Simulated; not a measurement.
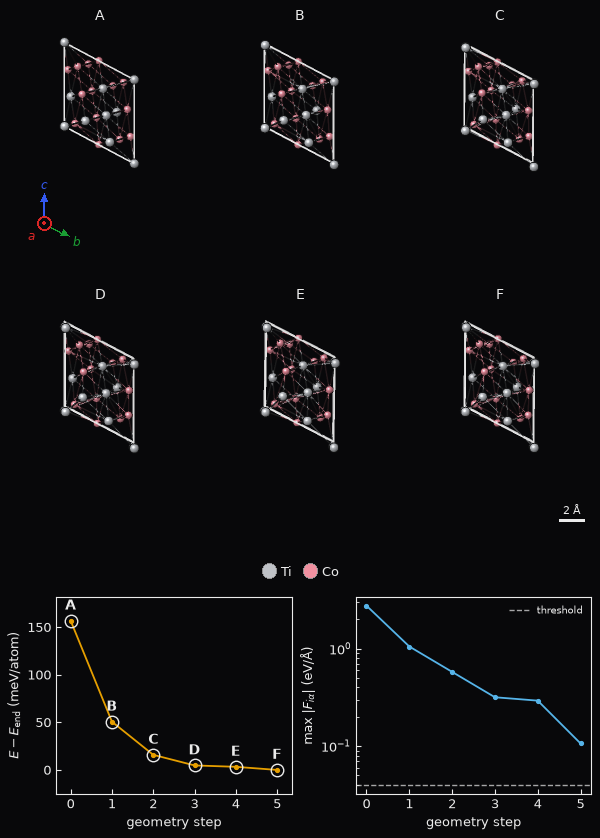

Frames of a relaxation of crystalline Ti₇Co₁₃ (a generated structure, set up in P1) (coarse preliminary run), marked on the history of the run. Style: ball-and-stick. Shown: the cell of the calculation, along the a axis.

Case: elements placed on the fcc lattice at random.

These are results of an electronic-structure code, DFT PBE, scalar-relativistic, plane waves, PAW, not measurements.

The input:
```yaml
crystal:
  lattice:
    - [-5.6237775, 3.749185, 1.8745925]
    - [5.6237775, 3.749185, -1.8745925]
    - [-1.8745925, -3.749185, -5.6237775]
  atoms:
    - { symbol: Ti, position: [0.2467921051, 0.7527539098, 0.5034891706] }
    - { symbol: Ti, position: [0.6515985086, 0.5528720504, 0.6963250039] }
    - { symbol: Ti, position: [0.2986253667, 0.0941150057, 0.3969177434] }
    - { symbol: Ti, position: [0.000342875, 0.0040523631, 0.0021041133] }
    - { symbol: Ti, position: [0.8017710612, 0.5995576583, 0.3963404947] }
    - { symbol: Ti, position: [0.8981328746, 0.3003029903, 0.1983563611] }
    - { symbol: Ti, position: [0.9516294092, 0.6517863391, 0.1006963] }
    - { symbol: Co, position: [0.0487061265, 0.3455453945, 0.8965293031], spin: 3.0 }
    - { symbol: Co, position: [0.0949852594, 0.6959515907, 0.7929611247], spin: 3.0 }
    - { symbol: Co, position: [0.5496379391, 0.8482261599, 0.9019831794], spin: 3.0 }
    - { symbol: Co, position: [0.1471732862, 0.0520167485, 0.6977879227], spin: 3.0 }
    - { symbol: Co, position: [0.2017870096, 0.3973193028, 0.5992997391], spin: 3.0 }
    - { symbol: Co, position: [0.5987902088, 0.1924423451, 0.7991191372], spin: 3.0 }
    - { symbol: Co, position: [0.7035018258, 0.9025323405, 0.6024042874], spin: 3.0 }
    - { symbol: Co, position: [0.3586575547, 0.4618664259, 0.3097308817], spin: 3.0 }
    - { symbol: Co, position: [0.3945020501, 0.7942860883, 0.1970983535], spin: 3.0 }
    - { symbol: Co, position: [0.7511284209, 0.254144514, 0.4956599265], spin: 3.0 }
    - { symbol: Co, position: [0.8544453121, 0.9465246231, 0.2984908918], spin: 3.0 }
    - { symbol: Co, position: [0.4528034524, 0.1526121051, 0.1016847343], spin: 3.0 }
    - { symbol: Co, position: [0.4981210301, 0.4962944195, 0.0023168618], spin: 3.0 }
  symmetry: { detect: false }
basis:
  ecutwfc: 420
kpoints:
  mp_grid: { grid: [3, 3, 2], shift: [0.0, 0.0, 0.5] }
hamiltonian:
  xc: pbe
scf:
  occupations: { method: gaussian, width: 0.1 }
  lower_state_search: "off"
output:
  forces: true
  stress: true
  eigenvalues: true
  populations: true
magnetization:
  spin_polarized: true
relax:
  adjacent_minimum: "off"
  f_tol: 0.04
  max_steps: 50
  cell: { stress_tol: 0.3 }
```

Launched with:
```bash
dft run input.yaml --threads 4 --pin off --max-ram 9216MiB --backend cpu --events-out ev --progress --plain --runs-dir out
```

Question: Describe the path.

Answer: The run was cut off at its time limit before the relaxation converged, so the last structure is only a point on the way. After 5 geometry steps the energy has fallen by 157 meV per atom. The largest force component goes from 2.8 to 0.11 eV/Å. Pressure: −6.79 GPa at the start and −0.41 GPa at the end. The atom that moves furthest relative to the cell is Ti4 (0.45 Å along −c). Largest moves by element: Ti 0.45 Å, Co 0.28 Å. The drawn cell changes as follows: a 7.014 → 6.703 Å (−4.4 %), b 7.014 → 6.813 Å (−2.9 %), c 7.014 → 7.032 Å (+0.3 %), α 106.6° → 106.4°, β 106.6° → 107.4°, γ 115.4° → 113.5°; the volume changes by −5.1 %. Some distances before and after: Ti1–Ti2 3.763 → 3.108 Å, Ti7–Co15 3.750 → 3.151 Å, Ti6–Co16 3.781 → 3.274 Å, Ti2–Co11 3.775 → 3.310 Å. New near contacts form, among them: Ti1–Ti2 (3.76 → 3.11 Å). The space group stays P1 (No. 1). From step 0 to 1: Ti1 moves most (0.19 Å), volume −4.2 %, energy −106 meV per atom. From step 1 to 2: Ti4 moves most (0.19 Å), volume −3.0 %, energy −34.8 meV per atom. From step 2 to 3: Ti3 moves most (0.20 Å), volume +2.1 %, energy −11.1 meV per atom. From step 3 to 4: Co17 moves most (0.19 Å), volume −0.3 %, energy −1.5 meV per atom. From step 4 to 5: Co17 moves most (0.11 Å), volume +0.3 %, energy −3.3 meV per atom.

Limits of the set-up: the k-point mesh may be coarse for a cell with partly filled bands.

Cost: the PBE cell relaxation behind this (20 atoms in its input) was stopped at its time limit after 20 min of wall time on 4 threads of Intel Xeon at 2.5 GHz (Skylake/Cascade Lake), with a peak memory of 1.8 GiB. The host was shared, and the program was a development build.
